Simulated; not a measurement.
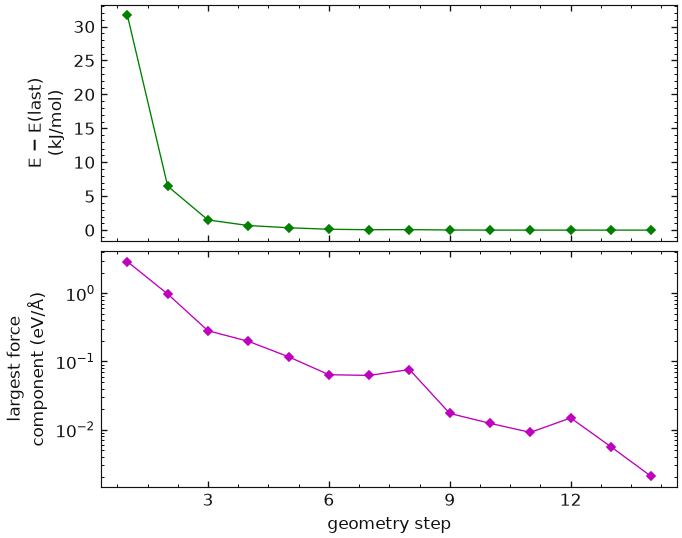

History of a geometry optimisation.

```
crystal:
  periodic: [false, false, false]
  atoms:
    - {symbol: B, position_ang: [-0.983807, 0.802638, -1.020368]}
    - {symbol: Si, position_ang: [0.608733, 0.229141, 0.049849]}
    - {symbol: N, position_ang: [0.331306, -1.308795, 0.796756]}
    - {symbol: H, position_ang: [-2.072784, 0.207018, -0.702186]}
    - {symbol: H, position_ang: [-1.023200, 1.639357, -1.805487]}
    - {symbol: H, position_ang: [1.149544, 1.408079, 0.831085]}
    - {symbol: H, position_ang: [1.770701, -0.115356, -0.812864]}
    - {symbol: H, position_ang: [1.147140, -1.736944, 1.369878]}
    - {symbol: H, position_ang: [-0.558284, -1.365418, 1.327223]}
basis:
  gaussian: {orbitals: def2-SVP}
hamiltonian: {xc: pbe0, dispersion: d4}
relax: {f_tol: 0.002, max_steps: 80, max_displacement: 0.05}
```

Run as:
```bash
dft run in.yaml --threads 2 --pin off --events-out ev --progress --plain --max-ram 3481MiB
```

> How did it end, and what did it gain?

The optimisation met its thresholds at geometry 14, counting the start as the first. The energy fell by about 32 kJ/mol from the first step to the last. The largest force on an atom goes from about 2.9 eV/Å at the start to 2.1 × 10⁻³ eV/Å at the end.

> By which step was nine tenths of the energy gained?

By step 3 of 14.

The calculation behind this (9 atoms in its input) needed 18 s (wall time) on 2 threads of Intel Xeon Platinum 8488C. The host was shared with other jobs. The program was a development build.
